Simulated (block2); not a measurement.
# DMRG/STO-3G run of BH3F− (SMILES [H][B-]([H])([H])F)

Aim: the vertical singlet–triplet gap of BH3F− at DMRG/STO-3G, from 2 runs. 

Program for the calculation: block2 0.5.4.

3 further runs of the same task are left out: 3 set aside as unsound or not needed.

## Step 1: Starting point

The species is BH3F− (5 atoms), meant as a singlet with charge -1. As SMILES, `[H][B-]([H])([H])F`. The shape is that of a GFN2-xTB optimisation.

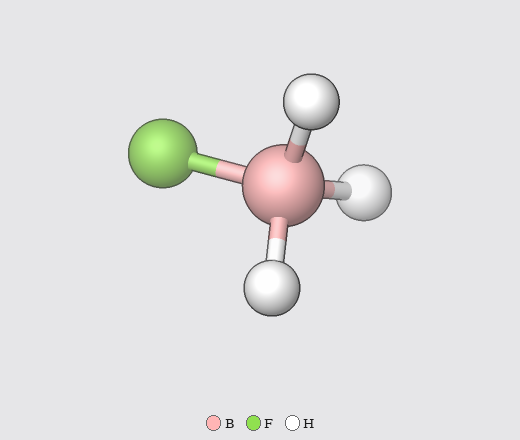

Viewed from a chosen angle; boron pink, fluorine green, hydrogen white.

## Step 2: The energy at DMRG/STO-3G

integrals.py reads:

```python
import numpy as np
from pyscf import ao2mo, cc, dft, gto, lo, mcscf, mp, scf
from pyscf.tools import fcidump

mol = gto.M(atom=[
    ("B", (-0.000350, 0.000360, -0.057130)),
    ("F", (0.012500, -0.020940, 1.389230)),
    ("H", (1.160070, 0.011720, -0.454270)),
    ("H", (-0.590550, 1.012650, -0.424140)),
    ("H", (-0.581670, -1.003790, -0.453700)),
], basis="sto-3g", charge=-1, spin=0, verbose=3, max_memory=2000)
print("basis functions          = %d" % (mol.nao))
mf = scf.RHF(mol)
mf.conv_tol = 1e-10
mf.max_cycle = 200
mf.kernel()
if not mf.converged:
    mf = mf.newton().run(mf.mo_coeff, mf.mo_occ)
print(f"E(SCF)                   = {mf.e_tot:.10f}")
# MP2, CCSD and CCSD(T) with the same frozen core
ref = mf
pt = mp.MP2(ref, frozen=2).run()
mycc = cc.CCSD(ref, frozen=2)
mycc.max_cycle = 150
mycc.kernel()
print(f"MP2 total energy         = {pt.e_tot:.10f}")
if mycc.converged:
    print(f"E(CCSD)                  = {mycc.e_tot:.10f}")
    print("E(CCSD(T))               = %.10f" % (mycc.e_tot + mycc.ccsd_t()))
    print("T1                       = %.4f" % (mycc.get_t1_diagnostic()))
# a few density functionals on the same geometry and basis
ks = dft.RKS(mol, xc="hse06").set(conv_tol=1e-9, verbose=3).run()
if ks.converged:
    print("E(HSE06)                 = %.8f" % (ks.e_tot))
ks = dft.RKS(mol, xc="camb3lyp").set(conv_tol=1e-9, verbose=3).run()
if ks.converged:
    print(f"E(CAM-B3LYP)             = {ks.e_tot:.8f}")
ks = dft.RKS(mol, xc="r2scan").set(conv_tol=1e-9, verbose=3).run()
if ks.converged:
    print("E(r2SCAN)                = %.8f" % (ks.e_tot))
# localise doubly occupied and virtual orbitals apart
mo = mf.mo_coeff.copy()
for a, b in ((2, 9), (9, 13)):
    if b - a > 1:
        mo[:, a:b] = lo.Boys(mol, mo[:, a:b]).kernel()
mf.mo_coeff = mo
# FCIDUMP for the DMRG program
cas = mcscf.CASCI(mf, 11, 14)
h1, ecore = cas.get_h1eff()
fcidump.from_integrals("FCIDUMP", h1, cas.get_h2eff(), 11, 14, nuc=ecore, ms=0)
# exact diagonalisation in the same space
ci = mcscf.CASCI(mf, 11, (7, 7))
ci.fix_spin_(ss=0)
ci.fcisolver.conv_tol = 1e-10
ci.fcisolver.max_cycle = 200
ci.kernel()
print("FCI energy               = %.10f" % (ci.e_tot))
```

block.conf reads:

```
sym c1
orbitals FCIDUMP
nelec 14
spin 0
irrep 1
occ 2 2 2 2 2 2 2 0 0 0 0
cbias 0.2
schedule
0 50 1E-07 1E-04
2 75 1E-07 1E-04
6 100 1E-07 1E-05
8 100 1E-08 0.0
end
maxiter 14
sweep_tol 1E-06
fiedler
mem 1g
num_thrds 1
prefix ./tmp
outputlevel 1
onepdm
```

Command:

```bash
$ python integrals.py && block2main block.conf
```

What it wrote:

```text
$ python integrals.py
basis functions          = 13
converged SCF energy = -124.045877082551
E(SCF)                   = -124.0458770826
E(RMP2) = -124.100118220194  E_corr = -0.0542411376431658
E(SCS-RMP2) = -124.107683988277  E_corr = -0.0618069057263236
E(CCSD) = -124.1206699044728  E_corr = -0.07479282192224783
MP2 total energy         = -124.1001182202
E(CCSD)                  = -124.1206699045
CCSD(T) correction = -0.000998456846713797
E(CCSD(T))               = -124.1216683613
T1                       = 0.0067
converged SCF energy = -124.537493774431
E(HSE06)                 = -124.53749377
converged SCF energy = -124.588189460708
E(CAM-B3LYP)             = -124.58818946
converged SCF energy = -124.601004789681
E(r2SCAN)                = -124.60100479
CASCI E = -124.121867358209  E(CI) = -45.2145909346560  S^2 = 0.0000000
FCI energy               = -124.1218673582

$ block2main block.conf

[... 33 lines left out ...]
integral sym error =            0
[... 39 lines left out ...]
Sweep =    8 | Direction =  forward | Bond dimension =  100 | Noise =  0.00e+00 | Dav threshold =  1.00e-08
Time elapsed =      5.047 | E =    -124.1218669406 | DE = -2.27e-08 | DW = 2.89464e-07

Final canonical form =  LLLLLLLLLLC 9
DMRG Energy = -124.121866940649056
npdm string = ['(C+D)0']

Build NPDM MPO | Nsites =    11 | Nmaxops =  2 | SymbolFree = T | Cutoff = 0.00e+00
 Site =     0 /    11 .. L =        4 R =        1 M =            0 Tmid = 0.000 T = 0.000
 Site =     1 /    11 .. L =        4 R =       21 M =           21 Tmid = 0.000 T = 0.000
 Site =     2 /    11 .. L =        4 R =       19 M =           19 Tmid = 0.000 T = 0.000
 Site =     3 /    11 .. L =        4 R =       17 M =           17 Tmid = 0.000 T = 0.000
 Site =     4 /    11 .. L =        4 R =       15 M =           15 Tmid = 0.000 T = 0.000
 Site =     5 /    11 .. L =        4 R =       13 M =           13 Tmid = 0.000 T = 0.000
 Site =     6 /    11 .. L =        4 R =       11 M =           11 Tmid = 0.000 T = 0.000
 Site =     7 /    11 .. L =        4 R =        9 M =            9 Tmid = 0.000 T = 0.000
 Site =     8 /    11 .. L =        4 R =        7 M =            7 Tmid = 0.000 T = 0.000
 Site =     9 /    11 .. L =        4 R =        5 M =            5 Tmid = 0.000 T = 0.000
 Site =    10 /    11 .. L =        1 R =        4 M =            4 Tmid = 0.000 T = 0.000
Ttotal =      0.000

Expectation | Direction = backward | BRA bond dimension =  100 | KET bond dimension =  100
Time elapsed =      0.126
NPDM Sorting | Nsites =    11 | Nmaxops =  2 | DotSite = 2 | SymbolFree = T | Compressed = T | LowMem = F | Mem = 968 B
Ttotal =      0.000

DMRG OCC =   1.996 1.980 1.997 1.997 1.980 1.980 1.980 0.025 0.021 0.021 0.021
```

Wall time 17 s (1 thread of Intel Xeon at 2.50GHz (Skylake/Cascade Lake), shared host); peak memory 0.2 GiB.

## Step 3: The triplet: a single-point energy at DMRG/STO-3G

make_fcidump.py reads:

```python
from pyscf import ao2mo, cc, dft, gto, mcscf, mp, scf
from pyscf.tools import fcidump

geom = """
B     -0.00066140     0.00068030    -0.10796005
F      0.02362158    -0.03957087     2.62526422
H      2.19221459     0.02214759    -0.85844589
H     -1.11597776     1.91363116    -0.80150844
H     -1.09919699    -1.89688819    -0.85736874
"""
mol = gto.M(
    atom=geom,
    basis="sto-3g",
    unit="bohr",
    charge=-1,
    spin=2,
    verbose=4,
)
print("basis functions: %d" % (mol.nao))
mf = scf.ROHF(mol)
mf.conv_tol = 1e-10
mf.max_cycle = 200
mf.kernel()
if not mf.converged:
    mf = mf.newton().run(mf.mo_coeff, mf.mo_occ)
print(f"E(HF): {mf.e_tot:.10f}")
ref = scf.UHF(mol).run(mf.make_rdm1(), conv_tol=1e-10)
pt = mp.MP2(ref, frozen=2).run()
mycc = cc.CCSD(ref, frozen=2)
mycc.max_cycle = 150
mycc.kernel()
print(f"MP2 total energy: {pt.e_tot:.10f}")
if mycc.converged:
    print("E(CCSD): %.10f" % (mycc.e_tot))
    print("CCSD(T) total energy: %.10f" % (mycc.e_tot + mycc.ccsd_t()))
ks = dft.UKS(mol, xc="hse06").set(conv_tol=1e-9, verbose=3).run(mf.make_rdm1())
if ks.converged:
    print("E(HSE06): %.8f" % (ks.e_tot))
ks = dft.UKS(mol, xc="camb3lyp").set(conv_tol=1e-9, verbose=3).run(mf.make_rdm1())
if ks.converged:
    print("E(CAM-B3LYP): %.8f" % (ks.e_tot))
ks = dft.UKS(mol, xc="r2scan").set(conv_tol=1e-9, verbose=3).run(mf.make_rdm1())
if ks.converged:
    print("E(r2SCAN): %.8f" % (ks.e_tot))
occ_no, mo = mcscf.addons.make_natural_orbitals(mp.MP2(mf.to_uhf(), frozen=2).run())
mf.mo_coeff = mo
cas = mcscf.CASCI(mf, 11, 14)
h1, ecore = cas.get_h1eff()
fcidump.from_integrals("FCIDUMP", h1, cas.get_h2eff(), 11, 14, nuc=ecore, ms=2)
ci = mcscf.CASCI(mf, 11, (8, 6))
ci.fix_spin_(ss=2)
ci.fcisolver.conv_tol = 1e-10
ci.fcisolver.max_cycle = 200
ci.kernel()
print("E(FCI): %.10f" % (ci.e_tot))
```

input.conf reads:

```
sym c1
orbitals FCIDUMP
nelec 14
spin 2
irrep 1
occ 2 2 2 2 2 2 1 1 0 0 0
cbias 0.2
schedule
0 75 1E-08 1E-04
3 100 1E-08 1E-05
6 100 1E-09 0.0
end
maxiter 12
sweep_tol 1E-07
noreorder
mem 1g
num_thrds 1
prefix ./tmp
outputlevel 1
onepdm
```

Command:

```bash
$ python make_fcidump.py && block2main input.conf
```

What it wrote:

```text
$ python make_fcidump.py

[INPUT] verbose = 4
[INPUT] num. atoms = 5
[INPUT] num. electrons = 18
[INPUT] charge = -1
[INPUT] spin (= nelec alpha-beta = 2S) = 2
[INPUT] symmetry False subgroup None
[INPUT] Mole.unit = bohr
[INPUT] Symbol           X                Y                Z      unit          X                Y                Z       unit  Magmom
[INPUT]  1 B     -0.000349997807   0.000359999257  -0.057129998150 AA   -0.000661400000   0.000680300000  -0.107960050000 Bohr   0.0
[INPUT]  2 F      0.012500001822  -0.020940002620   1.389229997868 AA    0.023621580000  -0.039570870000   2.625264220000 Bohr   0.0
[INPUT]  3 H      1.160070002474   0.011719999905  -0.454270001796 AA    2.192214590000   0.022147590000  -0.858445890000 Bohr   0.0
[INPUT]  4 H     -0.590549998486   1.012649999978  -0.424140000808 AA   -1.115977760000   1.913631160000  -0.801508440000 Bohr   0.0
[INPUT]  5 H     -0.581669997420  -1.003790001811  -0.453699998563 AA   -1.099196990000  -1.896888190000  -0.857368740000 Bohr   0.0

nuclear repulsion = 30.2969866898274
number of shells = 9
number of NR pGTOs = 39
number of NR cGTOs = 13
basis = sto-3g
ecp = {}
CPU time:         1.01
basis functions: 13

[... 146 lines left out ...]
Init t2, MP2 energy = -0.0368797718054427
[... 41 lines left out ...]
WARN: HOMO 0.64721879844772 >= LUMO 0.247604502559417
[... 11 lines left out ...]
WARN: HOMO 0.647972749706197 >= LUMO 0.250392799195168
[... 11 lines left out ...]
WARN: HOMO 0.647971289312085 >= LUMO 0.250286503780122
[... 21 lines left out ...]
WARN: HOMO 0.551230765916292 >= LUMO 0.278580512458921
[... 11 lines left out ...]
WARN: HOMO 0.577186645688144 >= LUMO 0.308976223152339
[... 11 lines left out ...]
WARN: HOMO 0.577200333216661 >= LUMO 0.308951604066676
[... 11 lines left out ...]
WARN: HOMO 0.577206232739512 >= LUMO 0.309511630073505
[... 21 lines left out ...]
WARN: HOMO 0.649645275325951 >= LUMO 0.20574302628415
[... 11 lines left out ...]
WARN: HOMO 0.677911614762791 >= LUMO 0.224336270026575
[... 11 lines left out ...]
WARN: HOMO 0.677941983900028 >= LUMO 0.224432493232816
[... 73 lines left out ...]
integral sym error =            0
[... 33 lines left out ...]
Sweep =    6 | Direction =  forward | Bond dimension =  100 | Noise =  0.00e+00 | Dav threshold =  1.00e-09
Time elapsed =     10.363 | E =    -123.6294408747 | DE = 2.85e-08 | DW = 9.84400e-06

Final canonical form =  LLLLLLLLLLC 9
DMRG Energy = -123.629440874720899
npdm string = ['(C+D)0']

Build NPDM MPO | Nsites =    11 | Nmaxops =  2 | SymbolFree = T | Cutoff = 0.00e+00
 Site =     0 /    11 .. L =        4 R =        1 M =            0 Tmid = 0.000 T = 0.000
 Site =     1 /    11 .. L =        4 R =       21 M =           21 Tmid = 0.000 T = 0.000
 Site =     2 /    11 .. L =        4 R =       19 M =           19 Tmid = 0.000 T = 0.000
 Site =     3 /    11 .. L =        4 R =       17 M =           17 Tmid = 0.000 T = 0.000
 Site =     4 /    11 .. L =        4 R =       15 M =           15 Tmid = 0.000 T = 0.000
 Site =     5 /    11 .. L =        4 R =       13 M =           13 Tmid = 0.000 T = 0.000
 Site =     6 /    11 .. L =        4 R =       11 M =           11 Tmid = 0.000 T = 0.000
 Site =     7 /    11 .. L =        4 R =        9 M =            9 Tmid = 0.000 T = 0.000
 Site =     8 /    11 .. L =        4 R =        7 M =            7 Tmid = 0.000 T = 0.000
 Site =     9 /    11 .. L =        4 R =        5 M =            5 Tmid = 0.000 T = 0.000
 Site =    10 /    11 .. L =        1 R =        4 M =            4 Tmid = 0.000 T = 0.000
Ttotal =      0.000

Expectation | Direction = backward | BRA bond dimension =  100 | KET bond dimension =  100
Time elapsed =      0.135
NPDM Sorting | Nsites =    11 | Nmaxops =  2 | DotSite = 2 | SymbolFree = T | Compressed = T | LowMem = F | Mem = 968 B
Ttotal =      0.000

DMRG OCC =   2.000 1.999 1.994 1.981 1.977 1.962 1.017 0.998 0.030 0.021 0.022
```

Run time: 38 s. Hardware: 1 thread of Intel Xeon at 2.50GHz (Skylake/Cascade Lake), shared host; peak memory 0.22 GiB.

## Step 4: Outcome

Level: DMRG/STO-3G, 2 core orbitals frozen.

| quantity | value |
| --- | --- |
| run 1, DMRG/STO-3G: total energy | -124.12187 Eh |
| run 1, DMRG/STO-3G: T1 diagnostic of the CCSD step | 0.007 |
| triplet: total energy | -123.62944 Eh |
| vertical energy of the triplet above the singlet | 13.400 eV |

**Reading.** At this shape the triplet lies 13.40 eV (309 kcal/mol) above the singlet. For an anion a state so high probably lies above electron detachment. In a minimal basis such a difference can be off by several eV, whatever the method.
